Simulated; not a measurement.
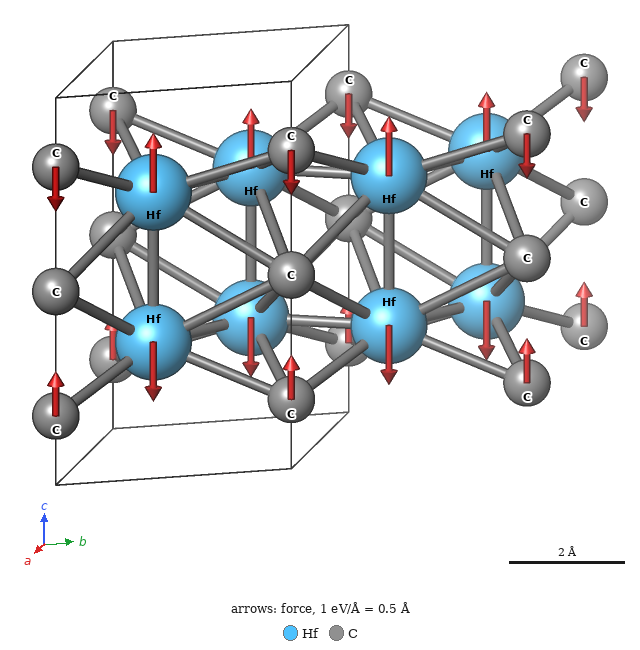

Starting geometry of crystalline Hf₄C₃ (a generated structure, set up in P6/mmm) (coarse preliminary run) with the computed forces as red arrows. A ball-and-stick model of the cell of the calculation, repeated 1 × 2 × 1 with one cell outlined, seen slightly off an axis.

Computed with DFT PBE, scalar-relativistic, plane waves, PAW. Set-up: plane-wave cutoff 420 eV; k-point mesh 6 × 6 × 4; occupations gaussian; smearing width 0.1 eV; no spin polarisation; cell and atoms relaxed; force threshold 0.04 eV/Å; at most 70 steps.

### Is this structure relaxed? If not, where do the atoms go?

It isn't relaxed: the largest force vector, on Hf atoms, is 2.16 eV/Å. The atoms end up moving mostly along the starting forces (cosine between the two patterns 0.95). Over 7 accepted moves (8 points after the start) the energy falls by 7.538 eV per cell of the calculation. Largest force component: 2.2 eV/Å at the start, 0.0046 eV/Å at the end. The pressure goes from 7.34 to 0.22 GPa. At 1 point the geometry stayed and the basis and grid were re-selected for the new cell (energy shift of 31.3 meV per cell of the calculation at most each time). The largest moves relative to the cell, 0.55 Å, are those of C atoms. Largest moves by element: C 0.55 Å, Hf 0.37 Å. Cell: a = b 4.306 → 4.696 Å (+9.1 %), c 6.986 → 5.943 Å (−14.9 %). Volume +1.2 %. Some distances before and after: Hf–Hf 4.285 → 2.909 Å, C–C 2.243 → 1.358 Å, Hf–Hf 2.701 → 3.034 Å, C–Hf 2.829 → 3.107 Å. New near contacts form: C–C (2.24 → 1.36 Å), Hf–Hf (4.28 → 2.91 Å). Among the angles between lasting bonds that change: Hf–C–Hf 140.5° → 173.3°, Hf–C–Hf 109.2° → 119.7°, Hf–C–Hf 56.1° → 59.9°. The space group stays P6/mmm (No. 191).

Timing: the PBE cell relaxation behind this (7 atoms in its input) needed 2.1 min (wall time) on one thread of Arm Neoverse V1, with a peak memory of 0.46 GiB. Launch command: `dft run input.yaml --threads 1 --pin off --max-ram 2560MiB --backend cpu --events-out ev --progress --plain --runs-dir out`. The host was shared with other jobs. The program was a development build.
